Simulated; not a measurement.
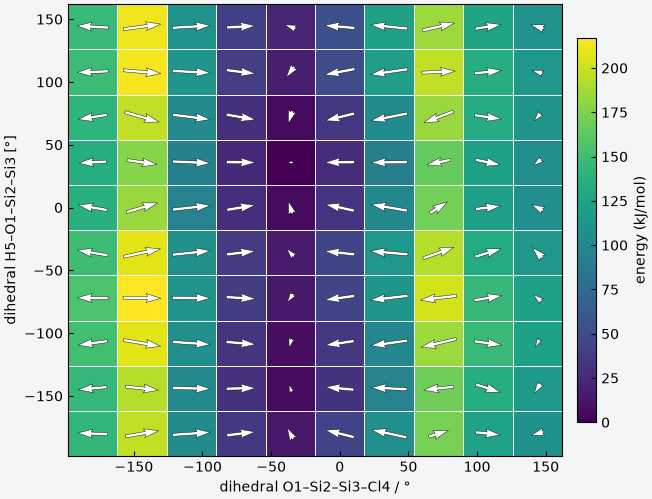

Energy landscape of ClH₃OSi₂, SMILES O[SiH]=[SiH]Cl. Coordinates scanned: (1) dihedral O1–Si2–Si3–Cl4; (2) dihedral H5–O1–Si2–Si3. Nothing is relaxed (all other coordinates rigid). The scan uses a 10 × 10 grid. Energies are in kJ/mol, from the lowest grid point. Energies and slopes of some neighbouring points disagree (a jump in structure or state, or too coarse a mesh). These are results of RHF/def2-TZVP, not measurements.

In the figure: one coloured cell a grid point, arrows along the force (downhill), their lengths compressed. 

Q: Summarise what can be read from the map.

A: The lowest grid point is at dihedral O1–Si2–Si3–Cl4 = −36°, dihedral H5–O1–Si2–Si3 = 36°. Some other grid points that lie below all their computed neighbours, which need not make them true minima: dihedral O1–Si2–Si3–Cl4 = −36°, dihedral H5–O1–Si2–Si3 = −144° (7 kJ/mol higher); dihedral O1–Si2–Si3–Cl4 = 144°, dihedral H5–O1–Si2–Si3 = 0° (107 kJ/mol higher); dihedral O1–Si2–Si3–Cl4 = 144°, dihedral H5–O1–Si2–Si3 = −180° (111 kJ/mol higher). The highest grid point, dihedral O1–Si2–Si3–Cl4 = −144°, dihedral H5–O1–Si2–Si3 = −72°, lies 217 kJ/mol above the lowest.

Each point was launched as `dft run input.yaml --threads 1 --pin off --max-ram 2560MiB --backend cpu --events-out ev --progress --plain --runs-dir out`. The whole map (100 points run) took 12 min on 1 thread of Intel(R) Xeon(R) Platinum 8488C (Sapphire Rapids), on a shared host.
